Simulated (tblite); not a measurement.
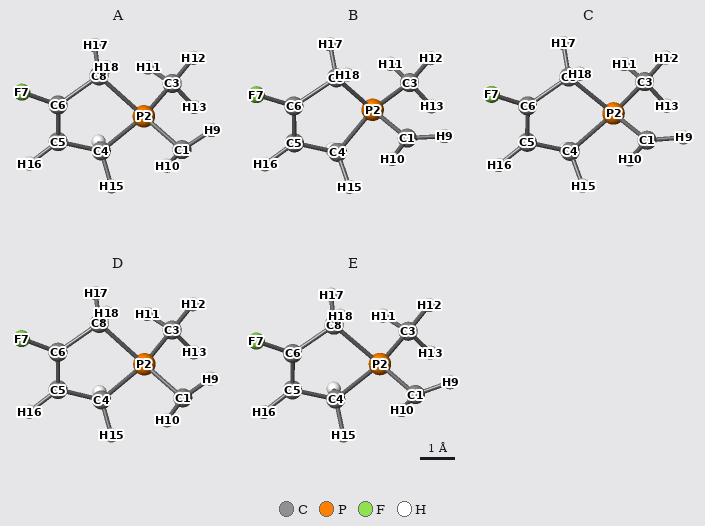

5 geometries from one relaxation of C6H10FP, in shuffled order. The picture is a ball-and-stick view, seen at a tilt.

All numbers below come from tblite 0.8.0, GFN2-xTB geometry optimisation, gas phase. 

### Put them in the order of the run, from the start to the converged end.

B, C, E, A, D. They are steps 0, 8, 18, 31, 62, at +159.8 kJ/mol, +31.9 kJ/mol, +15.2 kJ/mol, +3.71 kJ/mol relative to the last. The energy falls by 159.8 kJ/mol in 62 geometry steps. An H atom moves most after the best rigid fit: 0.54 Å. Largest moves by element: H 0.54 Å, C 0.48 Å, P 0.37 Å, F 0.12 Å. Among the contacts that change: C–P 1.743 → 1.917 Å, C–P 1.751 → 1.845 Å, C–P 1.734 → 1.823 Å, C–P 1.745 → 1.695 Å. Bond angles that change, for instance: C–P–C 104.1° → 132.6°, C–P–C 119.7° → 102.0°, C–P–C 103.3° → 92.1°. Cost: 0.47 s on 1 thread of Arm Neoverse V1, on a shared host.
